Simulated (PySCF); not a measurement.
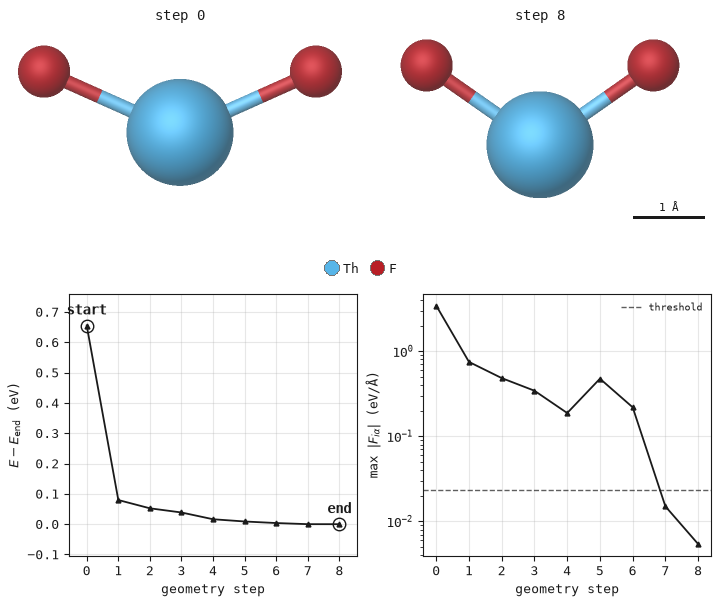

First and last geometry of a relaxation of ThF2 (charge +2), with the history of the run. The picture is a ball-and-stick view, seen face on.

All numbers below come from RKS PBE0, Th Stuttgart RSC 1997 with ECP60, F def2-SVP; non-relativistic Hamiltonian with scalar-relativistic core potentials; density fitting (PySCF).

Input file:
```
mol = gto.M(atom='''
Th     0.00000     0.00000    -0.12091
F      1.92010    -0.00000     0.73839
F     -1.92010     0.00000     0.73839''',
    basis={'Th': 'Stuttgart RSC 1997', 'F': 'def2-SVP'},
    ecp={'Th': 'Stuttgart RSC 1997'},
    charge=2, spin=0)
mf = dft.RKS(mol, xc='PBE0')
mf.grids.atom_grid = (50, 194)  # f atoms: at least (60, 302), unpruned
mf = mf.density_fit()  # Th AutoAux, F def2-universal-JKFIT
mf.conv_tol = 1e-08; mf.max_cycle = 55
mf.kernel(dm0)
# quasi-Newton relaxation in Cartesian coordinates to a largest gradient under 0.00045 Eh/bohr, steps kept in the point group
```

Run as
```bash
OMP_NUM_THREADS=2 python run.py
```

**What do the curves and the structures tell?**

It converged. After 8 geometry steps the energy has fallen by 0.655 eV. The largest force component goes from 3.4 to 0.0054 eV/Å. The largest moves after the best rigid fit, 0.33 Å, are those of F2 and F3. Largest moves by element: F 0.33 Å, Th 0.17 Å. Near-neighbour distances that change, for instance: Th1–F2 2.104 → 1.955 Å. Bond angles that change, for instance: F2–Th1–F3 131.8° → 110.0°.

The PySCF run behind this (3 atoms in its input) took 34 s of wall time on 2 threads of Arm Neoverse V2. The host was shared with other jobs.
